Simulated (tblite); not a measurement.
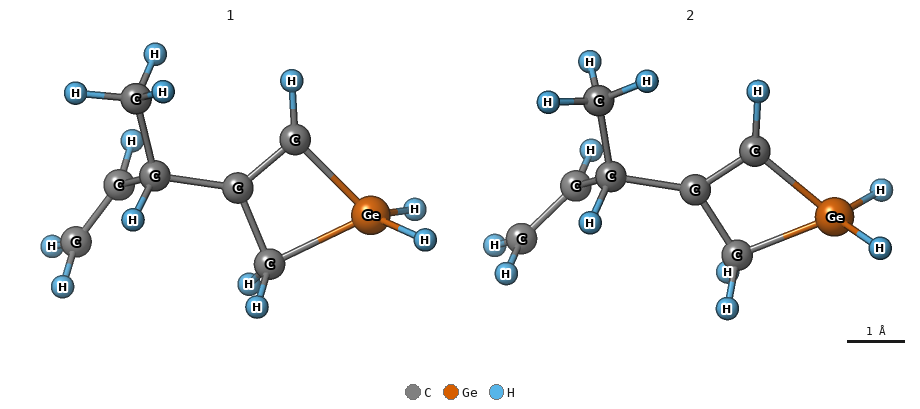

Two geometries of C₇H₁₂Ge, drawn at one scale. One is the start of a relaxation, the other its converged end. Style: ball-and-stick. Shown at a tilt.

Level of theory: GFN2-xTB geometry optimisation, gas phase in tblite. 

Which one is relaxed?

Answer. Structure 1 is the relaxed one. After 143 geometry steps the energy has fallen by 1.525 eV. The atom that moves furthest after the best rigid fit is an H atom (0.70 Å). Largest moves by element: H 0.70 Å, C 0.30 Å, Ge 0.17 Å. Near-neighbour distances that change, for instance: C–C 2.010 → 2.311 Å, C–Ge 1.883 → 2.001 Å, C–H 1.144 → 1.077 Å, C–Ge 1.886 → 1.950 Å. Bond angles that change, for instance: C–C–C 94.0° → 108.2°, C–C–Ge 97.9° → 86.6°, Ge–C–H 128.4° → 139.4°. Among other motions, torsion angles change about C–C by about 35°. Cost: 1.9 s on 1 thread of Arm Neoverse N1, with other jobs on the host.
